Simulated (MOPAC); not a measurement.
# CH2F2 (difluoromethane): PM6-DH2

Aim: the vertical ionisation energy of CH2F2 (difluoromethane) at PM6-DH2, from 2 runs. 

The calculation is run with MOPAC 23.2.5.

8 further runs of the same task are left out: 8 set aside as unsound or not needed.

### Step 1. The system as given

The species is CH2F2 (5 atoms), meant as a singlet with charge 0. As SMILES, `FCF`. Geometry: optimised at PM6-DH2.

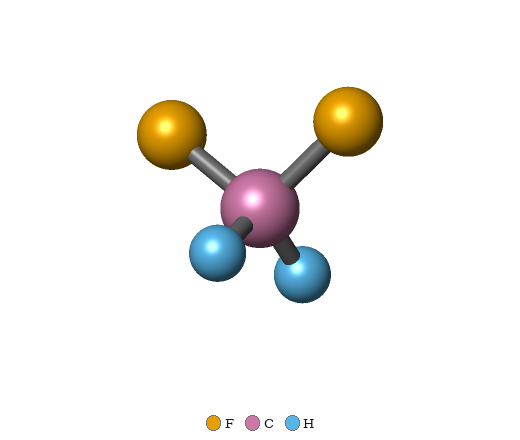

Viewed from a chosen angle; fluorine amber, carbon pink, hydrogen blue.

### Step 2. The harmonic vibrations at PM6-DH2

ch2f2.mop

```
PM6-DH2 THERMO(298,398,100) FORCE AUX(PRECISION=6) T=10M THREADS=1
CH2F2

F     -1.040150 1     0.174719 1     0.722508 1
C      0.002524 1    -0.019183 1    -0.123851 1
F      1.047992 1    -0.157148 1     0.730084 1
H     -0.145037 1    -0.960831 1    -0.684054 1
H      0.148286 1     0.883506 1    -0.745361 1
```

On the command line:

```bash
$ mopac ch2f2.mop
```

ch2f2.out:

```text
MOPAC v23.2.5
PM6-DH2 CALCULATION RESULTS

 *  PM6-DH2    - CORRECT DISPERSION AND HYDROGEN BOND TERMS USING PM6-DH2
 *  FORCE      - FORCE CALCULATION SPECIFIED
 *  THREADS=1  - MULTI-THREADING NOT USED
 *  AUX        - OUTPUT AUXILIARY INFORMATION
 *  THERMO     - THERMODYNAMIC QUANTITIES TO BE CALCULATED
PM6-DH2 THERMO(298,398,100) FORCE AUX(PRECISION=6) T=10M THREADS=1
 CH2F2

   ATOM   CHEMICAL          X               Y               Z
  NUMBER   SYMBOL      (ANGSTROMS)     (ANGSTROMS)     (ANGSTROMS)

     1       F         -1.04015000  *   0.17471900  *   0.72250800  *
     2       C          0.00252400  *  -0.01918300  *  -0.12385100  *
     3       F          1.04799200  *  -0.15714800  *   0.73008400  *
     4       H         -0.14503700  *  -0.96083100  *  -0.68405400  *
     5       H          0.14828600  *   0.88350600  *  -0.74536100  *

          CARTESIAN COORDINATES

    NO.       ATOM           X           Y           Z

     1         F         -1.0401      0.1747      0.7225
     2         C          0.0025     -0.0192     -0.1239
     3         F          1.0480     -0.1571      0.7301
     4         H         -0.1450     -0.9608     -0.6841
     5         H          0.1483      0.8835     -0.7454

           Empirical Formula: C H2 F2  =     5 atoms

      MOLECULAR POINT GROUP   :   C2v

      RHF CALCULATION, NO. OF DOUBLY OCCUPIED LEVELS = 10

          HEAT OF FORMATION =    -104.747570 KCALS/MOLE

          CARTESIAN COORDINATE DERIVATIVES

   NUMBER  ATOM         X            Y            Z

     1       F      0.014044     0.018223     0.005630
     2       C     -0.013062    -0.051935     0.000466
     3       F     -0.008363     0.028101     0.007203
     4       H     -0.001916     0.011193    -0.017174
     5       H      0.009297    -0.005582     0.003875

 DIPOLE           X         Y         Z       TOTAL
 POINT-CHG.     1.414    -1.758    -0.000     2.256
 HYBRID        -0.156     0.194     0.000     0.249
 SUM            1.258    -1.564    -0.000     2.007

          GRADIENT NORM =   0.06998

          MOLECULAR WEIGHT =   52.02

          ROTATIONAL CONSTANTS IN CM(-1)

          A =    1.48788930   B =    0.38117064   C =    0.32395544

           PRINCIPAL MOMENTS OF INERTIA IN UNITS OF 10**(-40)*GRAM-CM**2

          A =       18.8137   B =       73.4389   C =       86.4093

          ORIENTATION OF MOLECULE IN FORCE CALCULATION

    NO.       ATOM         X         Y         Z

     1          F      -0.9818   -0.4662   -0.0000
     2          C       0.3751   -0.4662   -0.0000
     3          F       0.6655    0.8593   -0.0000
     4          H       0.7457   -0.9267    0.9343
     5          H       0.7458   -0.9268   -0.9342

    FIRST DERIVATIVES WILL BE USED IN THE CALCULATION OF SECOND DERIVATIVES

          ESTIMATED TIME TO COMPLETE CALCULATION =        0.12 SECONDS

    FOR POINT-GROUP C2v  THERE ARE   4 UNIQUE SYMMETRY FUNCTIONS.

 STEP:   1 TIME =     0.00 SECS, INTEGRAL =      0.00 TIME LEFT:    599.99
 STEP:   2 TIME =     0.00 SECS, INTEGRAL =      0.01 TIME LEFT:    599.99
 STEP:   3 TIME =     0.00 SECS, INTEGRAL =      0.01 TIME LEFT:    599.98
 STEP:   4 TIME =     0.00 SECS, INTEGRAL =      0.02 TIME LEFT:    599.98
 STEP:   5 TIME =     0.00 SECS, INTEGRAL =      0.02 TIME LEFT:    599.98
 STEP:   6 TIME =     0.00 SECS, INTEGRAL =      0.02 TIME LEFT:    599.98
 STEP:   7                       INTEGRAL =      0.02 TIME LEFT:    599.98
 STEP:   8                       INTEGRAL =      0.02 TIME LEFT:    599.98
 STEP:   9                       INTEGRAL =      0.02 TIME LEFT:    599.98
 STEP:  10 TIME =     0.00 SECS, INTEGRAL =      0.02 TIME LEFT:    599.98
 STEP:  11 TIME =     0.00 SECS, INTEGRAL =      0.02 TIME LEFT:    599.97
 STEP:  12 TIME =     0.00 SECS, INTEGRAL =      0.03 TIME LEFT:    599.97
 STEP:  13                       INTEGRAL =      0.03 TIME LEFT:    599.97
 STEP:  14                       INTEGRAL =      0.03 TIME LEFT:    599.97
 STEP:  15                       INTEGRAL =      0.03 TIME LEFT:    599.97

(To convert to Hartree/Bohr^2, multiply by (10^(-21) x N x a0^2)/(4.184 x 627.51) =  0.0642)

           FORCE MATRIX IN MILLIDYNES/ANGSTROM

                  F  1       C  2       F  3       H  4       H  5
 ------------------------------------------------------------------
     F    1   7.590860
     C    2   5.758218  13.005929
     F    3   1.532563   5.757148   7.590860
     H    4   0.716429   3.286830   0.716624   4.075464
     H    5   0.715042   3.286407   0.714943   0.380709   4.075464

          HEAT OF FORMATION =    -104.747570 KCALS/MOLE

          ZERO POINT ENERGY      18.451 KCAL/MOL

           NORMAL COORDINATE ANALYSIS (Total motion = 1 Angstrom)

   Root No.       1         2         3         4         5         6         7         8

                 1 A1      1 B1      1 A2      1 B2      2 A1      3 A1      2 B2      2 B1

                 508.5    1010.2    1086.5    1187.4    1206.2    1293.7    1300.7    2638.1

           1   -0.1228   -0.0000    0.0000    0.0751    0.0961    0.0248   -0.0314    0.0000
           2   -0.1870    0.0000   -0.0000   -0.0086   -0.0017   -0.0005   -0.0090   -0.0000
           3    0.0000   -0.0282   -0.0224    0.0000   -0.0000    0.0000    0.0000   -0.0017
           4   -0.1170    0.0000    0.0000   -0.0824   -0.0899   -0.0662    0.1248   -0.0000
           5    0.1454   -0.0000    0.0000   -0.0663    0.1117    0.0823    0.1004    0.0000
           6    0.0000    0.1166   -0.0000    0.0000    0.0000   -0.0000    0.0000   -0.0590
           7    0.2089   -0.0000   -0.0000    0.0077   -0.0189   -0.0048   -0.0155   -0.0000
           8    0.0799    0.0000    0.0000    0.0752   -0.0942   -0.0243   -0.0288    0.0000
           9    0.0000   -0.0282    0.0224   -0.0000   -0.0000    0.0000   -0.0000   -0.0017
          10   -0.1147    0.2380    0.3721   -0.2895   -0.1919    0.2069   -0.3017    0.1697
          11    0.1425   -0.2958    0.2994   -0.2329    0.2384   -0.2571   -0.2428   -0.2110
          12    0.0058   -0.1638   -0.0000   -0.0000    0.1293   -0.2637   -0.0000    0.3828
          13   -0.1147   -0.2380   -0.3721   -0.2895   -0.1919    0.2069   -0.3017   -0.1697
          14    0.1425    0.2958   -0.2994   -0.2329    0.2384   -0.2571   -0.2428    0.2109
          15   -0.0058   -0.1638   -0.0000   -0.0000   -0.1293    0.2637   -0.0000    0.3828

   Root No.       9

                 4 A1

                2675.2

           1   -0.0026
           2    0.0006
           3   -0.0000
           4   -0.0229
           5    0.0285
           6    0.0000
           7    0.0000
           8    0.0027
           9   -0.0000
          10    0.1612
          11   -0.2003
          12    0.4042
          13    0.1612
          14   -0.2003
          15   -0.4042

           MASS-WEIGHTED COORDINATE ANALYSIS (NORMAL COORDINATES)

   Root No.       1         2         3         4         5         6         7         8

                 1 A1      1 B1      1 A2      1 B2      2 A1      3 A1      2 B2      2 B1

                 508.5    1010.2    1086.5    1187.4    1206.2    1293.7    1300.7    2638.1

           1   -0.3464   -0.0000    0.0000    0.4125    0.4623    0.1500   -0.1697    0.0000
           2   -0.5275    0.0000   -0.0000   -0.0472   -0.0083   -0.0029   -0.0484   -0.0000
           3    0.0000   -0.1674   -0.1410    0.0000   -0.0000    0.0000    0.0000   -0.0104
           4   -0.2625    0.0000    0.0000   -0.3597   -0.3440   -0.3192    0.5360   -0.0000
           5    0.3262   -0.0000    0.0000   -0.2894    0.4275    0.3967    0.4313    0.0000
           6    0.0000    0.5508   -0.0000    0.0000    0.0000   -0.0000    0.0000   -0.2935
           7    0.5894   -0.0000   -0.0000    0.0422   -0.0908   -0.0293   -0.0836   -0.0000
           8    0.2255    0.0000    0.0000    0.4131   -0.4534   -0.1472   -0.1554    0.0000
           9    0.0000   -0.1673    0.1410   -0.0000   -0.0000    0.0000   -0.0000   -0.0104
          10   -0.0745    0.3257    0.5398   -0.3663   -0.2127    0.2888   -0.3754    0.2447
          11    0.0926   -0.4048    0.4344   -0.2947    0.2643   -0.3590   -0.3021   -0.3041
          12    0.0038   -0.2242   -0.0000   -0.0000    0.1433   -0.3682   -0.0000    0.5518
          13   -0.0745   -0.3257   -0.5398   -0.3663   -0.2127    0.2888   -0.3754   -0.2447
          14    0.0926    0.4048   -0.4344   -0.2947    0.2643   -0.3590   -0.3021    0.3041
          15   -0.0038   -0.2242   -0.0000   -0.0000   -0.1433    0.3682   -0.0000    0.5518

   Root No.       9

                 4 A1

                2675.2

           1   -0.0166
           2    0.0036
           3   -0.0000
           4   -0.1147
           5    0.1425
           6    0.0000
           7    0.0000
           8    0.0170
           9   -0.0000
          10    0.2338
          11   -0.2906
          12    0.5864
          13    0.2338
          14   -0.2906
          15   -0.5864

          DESCRIPTION OF VIBRATIONS

 VIBRATION          1    1A1         ATOM PAIR     ENERGY CONTRIBUTION    RADIAL
 FREQUENCY           508.53         F 1 -- F 3         +28.8% (111.7%)    100.0%
 TRANSITION DIPOLE   0.6701         F 1 -- C 2         +19.2% ( 91.2%)      1.0%
 TRAVEL (Ang.)       0.1440         C 2 -- F 3         +19.2% ( 91.2%)      1.0%
 REDUCED MASS        6.3949         C 2 -- H 5         +16.4% ( 84.2%)     29.7%
 EFFECTIVE MASS     19.6563         C 2 -- H 4         +16.4% ( 84.2%)     29.7%
 FORCE CONSTANT      0.9743

 VIBRATION          2    1B1         ATOM PAIR     ENERGY CONTRIBUTION    RADIAL
 FREQUENCY          1010.21         C 2 -- H 4         +35.4% ( 83.4%)     16.3%
 TRANSITION DIPOLE   0.0949         C 2 -- H 5         +35.4% ( 83.4%)     16.3%
 TRAVEL (Ang.)       0.2230         F 1 -- C 2         +14.5% ( 53.4%)      0.0%
 REDUCED MASS        1.3424         C 2 -- F 3         +14.5% ( 53.4%)      0.0%
 EFFECTIVE MASS      4.7791
 FORCE CONSTANT      0.8072

 VIBRATION          3    1A2         ATOM PAIR     ENERGY CONTRIBUTION    RADIAL
 FREQUENCY          1086.49         C 2 -- H 4         +49.8% ( 71.9%)      0.0%
 TRANSITION DIPOLE   0.0000         C 2 -- H 5         +49.8% ( 71.9%)      0.0%
 TRAVEL (Ang.)       0.3597         F 1 -- F 3          +0.2% (  4.0%)      0.0%
 REDUCED MASS        0.4797
 EFFECTIVE MASS      1.2944
 FORCE CONSTANT      0.3336

 VIBRATION          4    1B2         ATOM PAIR     ENERGY CONTRIBUTION    RADIAL
 FREQUENCY          1187.39         C 2 -- F 3         +25.5% ( 61.0%)     91.0%
 TRANSITION DIPOLE   0.7758         F 1 -- C 2         +25.5% ( 61.0%)     91.0%
 TRAVEL (Ang.)       0.1789         C 2 -- H 5         +19.7% ( 53.6%)      0.0%
 REDUCED MASS        1.7736         C 2 -- H 4         +19.7% ( 53.6%)      0.0%
 EFFECTIVE MASS      9.0459
 FORCE CONSTANT      1.4733

 VIBRATION          5    2A1         ATOM PAIR     ENERGY CONTRIBUTION    RADIAL
 FREQUENCY          1206.23         F 1 -- C 2         +28.1% ( 70.1%)     77.4%
 TRANSITION DIPOLE   0.6324         C 2 -- F 3         +28.1% ( 70.1%)     77.4%
 TRAVEL (Ang.)       0.1397         C 2 -- H 5         +15.5% ( 52.0%)     84.4%
 REDUCED MASS        2.8629         C 2 -- H 4         +15.5% ( 52.0%)     84.4%
 EFFECTIVE MASS     11.8694         F 1 -- F 3         +12.8% ( 47.3%)    100.0%
 FORCE CONSTANT      2.4543

 VIBRATION          6    3A1         ATOM PAIR     ENERGY CONTRIBUTION    RADIAL
 FREQUENCY          1293.66         C 2 -- H 4         +32.7% ( 67.3%)      4.0%
 TRANSITION DIPOLE   0.1167         C 2 -- H 5         +32.7% ( 67.3%)      4.0%
 TRAVEL (Ang.)       0.2207         F 1 -- C 2         +16.5% ( 47.8%)     58.0%
 REDUCED MASS        1.0705         C 2 -- F 3         +16.5% ( 47.8%)     58.0%
 EFFECTIVE MASS      4.5707
 FORCE CONSTANT      1.0556

 VIBRATION          7    2B2         ATOM PAIR     ENERGY CONTRIBUTION    RADIAL
 FREQUENCY          1300.66         C 2 -- H 5         +29.8% ( 76.3%)      0.0%
 TRANSITION DIPOLE   0.7582         C 2 -- H 4         +29.8% ( 76.3%)      0.0%
 TRAVEL (Ang.)       0.1352         C 2 -- F 3         +19.7% ( 62.1%)     68.4%
 REDUCED MASS        2.8364         F 1 -- C 2         +19.7% ( 62.1%)     68.4%
 EFFECTIVE MASS      6.9293
 FORCE CONSTANT      2.8272

 VIBRATION          8    2B1         ATOM PAIR     ENERGY CONTRIBUTION    RADIAL
 FREQUENCY          2638.11         C 2 -- H 4         +49.0% ( 72.3%)     98.3%
 TRANSITION DIPOLE   0.5765         C 2 -- H 5         +49.0% ( 72.3%)     98.3%
 TRAVEL (Ang.)       0.2239         F 1 -- C 2          +1.0% ( 10.6%)      0.0%
 REDUCED MASS        0.5098         C 2 -- F 3          +1.0% ( 10.6%)      0.0%
 EFFECTIVE MASS      1.5024
 FORCE CONSTANT      2.0904

 VIBRATION          9    4A1         ATOM PAIR     ENERGY CONTRIBUTION    RADIAL
 FREQUENCY          2675.15         C 2 -- H 4         +49.5% ( 69.5%)     96.3%
 TRANSITION DIPOLE   0.3843         C 2 -- H 5         +49.5% ( 69.5%)     96.3%
 TRAVEL (Ang.)       0.2283         F 1 -- C 2          +0.5% (  7.1%)     33.3%
 REDUCED MASS        0.4837         C 2 -- F 3          +0.5% (  7.1%)     33.3%
 EFFECTIVE MASS      1.2042
 FORCE CONSTANT      2.0394

      SYMMETRY NUMBER FOR POINT-GROUP C2v =  2

          SYSTEM IS A GROUND STATE

 CH2F2

          MOLECULE IS NOT LINEAR

          THERE ARE  9 GENUINE VIBRATIONS IN THIS SYSTEM
          THIS THERMODYNAMICS CALCULATION IS LIMITED TO
          MOLECULES WHICH HAVE NO INTERNAL ROTATIONS

                    CALCULATED THERMODYNAMIC PROPERTIES
                                          *
   TEMP. (K)   PARTITION FUNCTION   H.O.F.    ENTHALPY  HEAT CAPACITY ENTROPY
                                   KCAL/MOL   CAL/MOLE    CAL/K/MOL  CAL/K/MOL

 298.00  VIB.     0.1119D+01                   210.6203     2.6007     0.9308
         ROT.     0.6163D+04                   888.2803     2.9808    20.3218
         INT.     0.6898D+04                  1098.9006     5.5815    21.2525
         TRA.     0.3628D+27                  1480.4672     4.9680    37.7679
         TOT.                     -104.748    2579.3678    10.5495    59.0204

 298.00  VIB.     0.1119D+01                   210.6203     2.6007     0.9308
         ROT.     0.6163D+04                   888.2803     2.9808    20.3218
         INT.     0.6898D+04                  1098.9006     5.5815    21.2525
         TRA.     0.3628D+27                  1480.4672     4.9680    37.7679
         TOT.                     -104.748    2579.3678    10.5495    59.0204

 398.00  VIB.     0.1303D+01                   575.8969     4.7164     1.9729
         ROT.     0.9512D+04                  1186.3609     2.9808    21.1843
         INT.     0.1239D+05                  1762.2578     7.6972    23.1572
         TRA.     0.5599D+27                  1977.2682     4.9680    39.2054
         TOT.                     -103.587    3739.5261    12.6652    62.3626

   *: NOTE: HEATS OF FORMATION ARE RELATIVE TO THE
            ELEMENTS IN THEIR STANDARD STATE AT 298K
              (=  Standard Enthalpy of Formation).

            Hvib:  Zero-point energy is not included.
                   frequencies of less than zero cm-1 are not included.
            Hrot = (3/2)RT
            Htra = (3/2)RT + pV = (5/2)RT

            Heat capacity is Cp, not Cv

           FORCE CONSTANT IN CARTESIAN COORDINATES (Millidynes/A)

    ATOM   CHEMICAL       X               Y               Z
   NUMBER   SYMBOL  FORCE CONSTANT  FORCE CONSTANT  FORCE CONSTANT

      1       F        7.503368        0.887730        0.592500
      2       C        7.948189        8.032055        6.436432
      3       F        1.316487        7.074610        0.592500
      4       H        1.125052        1.326708        2.902550
      5       H        1.125026        1.326663        2.902621

 *                    *
 * JOB ENDED NORMALLY *
 *                    *

 TOTAL JOB TIME:             0.06 SECONDS

 == MOPAC DONE ==
```

Run time: 0.08 s. Hardware: 1 thread of Arm Neoverse N1, shared host.

(Part 1 of 2 ends here.)
